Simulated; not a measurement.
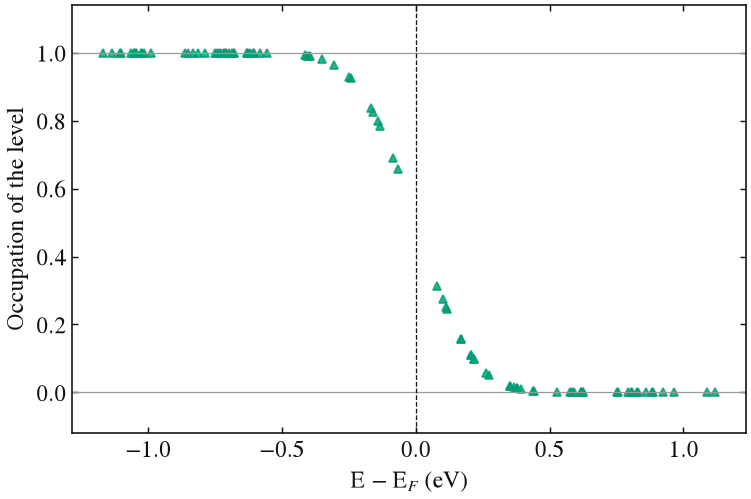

Occupations of the one-electron levels of the k mesh against their energy, from a run on SrMnGaF, space group P4/nmm, 8 atoms in the cell, with the program.

> Name the smearing function and its width.

Gaussian smearing with a width of 0.24 eV. The occupations stay between 0 and 1 and die off fast, as an error function; the slope at the Fermi level is 1/(√π × width).

> Is that width safe?

It is wide: energies, forces and moments pick up smearing errors, and small gaps get partly filled, so it should be reduced or extrapolated to zero width.

Cost: the run behind this (8 atoms in its input) took 64 s of wall time on one thread of Intel Xeon Platinum 8488C (Sapphire Rapids), with a peak memory of 0.94 GiB. The host was shared, and the program was a development build.
